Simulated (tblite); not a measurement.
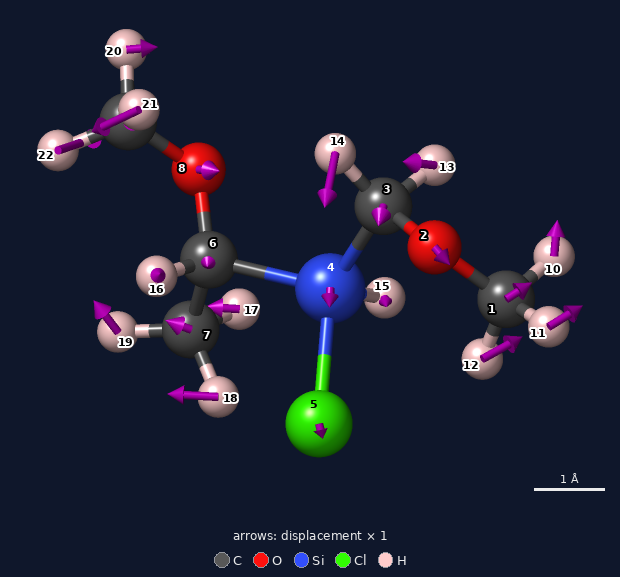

A relaxation of C5H13ClO2Si. The starting structure is drawn; purple arrows show the displacements, at their true length. The two geometries are superimposed by the best rigid fit.

A ball-and-stick model, seen from a free direction.

These are results of tblite 0.8.0, GFN2-xTB geometry optimisation, gas phase, not measurements. 

**Which element moves most?**

Hydrogen: up to 1.29 Å, against 0.46 Å for carbon.

**Describe the change and its energy.**

The energy falls by 19.5 kcal/mol in 138 geometry steps. An H atom moves most after the best rigid fit: 1.29 Å. By element the largest moves are H 1.29 Å, C 0.46 Å, O 0.45 Å, Si 0.31 Å, Cl 0.22 Å. Some distances before and after: Cl–Si 2.128 → 2.018 Å, C–Si 1.840 → 1.921 Å, C–O 1.377 → 1.423 Å, C–Si 1.874 → 1.916 Å. Bond angles that change, for instance: Si–C–C 102.7° → 113.1°, Si–C–O 113.3° → 103.0°, C–Si–C 115.1° → 108.4°. Among other motions, groups turn about C–O by about 45°, C–Si by about 25°. Cost: 1.3 s on 1 thread of Arm Neoverse V2 (shared host).
